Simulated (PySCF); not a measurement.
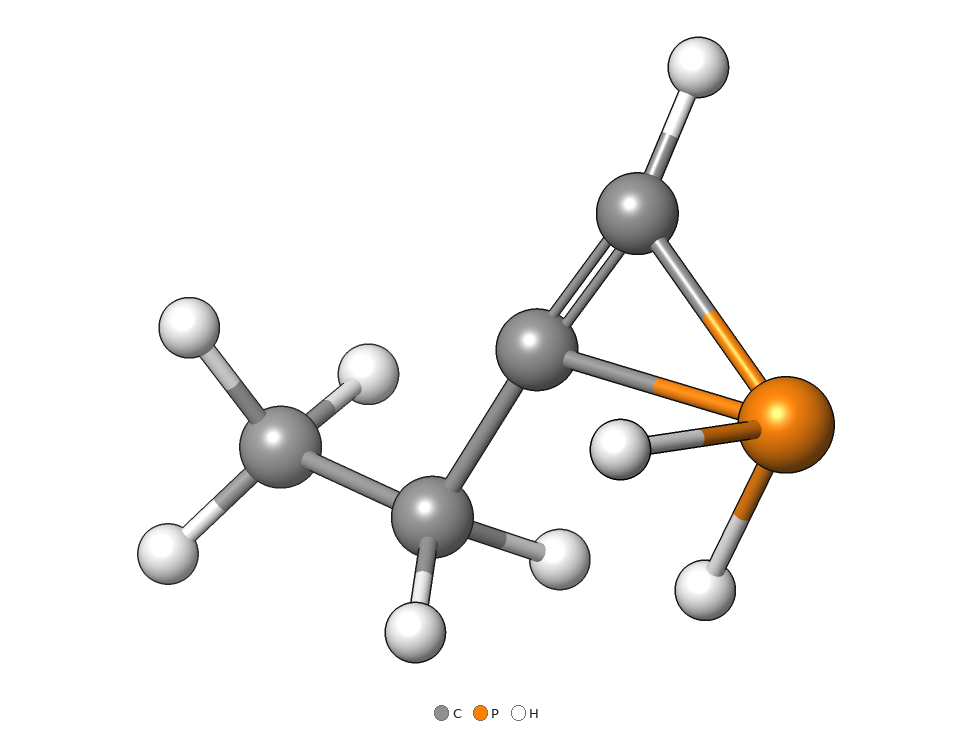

Charge +1, singlet. Geometry: a distorted geometry made from a computed GFN2-xTB structure, not a minimum. Method: B3LYP/def2-SVPD, gas phase (PySCF 2.14.0). Excitations: vertical, linear response.

Give the HOMO energy (Kohn–Sham orbital) at this level.

−13.04 eV.

Estimate the lowest vertical singlet excitation.

4.38 eV.

Give the mean static polarisability at this level.

72.7 bohr³.

What is the HOMO–LUMO gap?

5.57 eV.

Cost: the TDDFT B3LYP/def2-SVPD run behind this (13 atoms in its input) needed 17 s (wall time) on one thread of Arm Neoverse V2, with a peak memory of 0.72 GiB. The host was shared, so the time is rough.
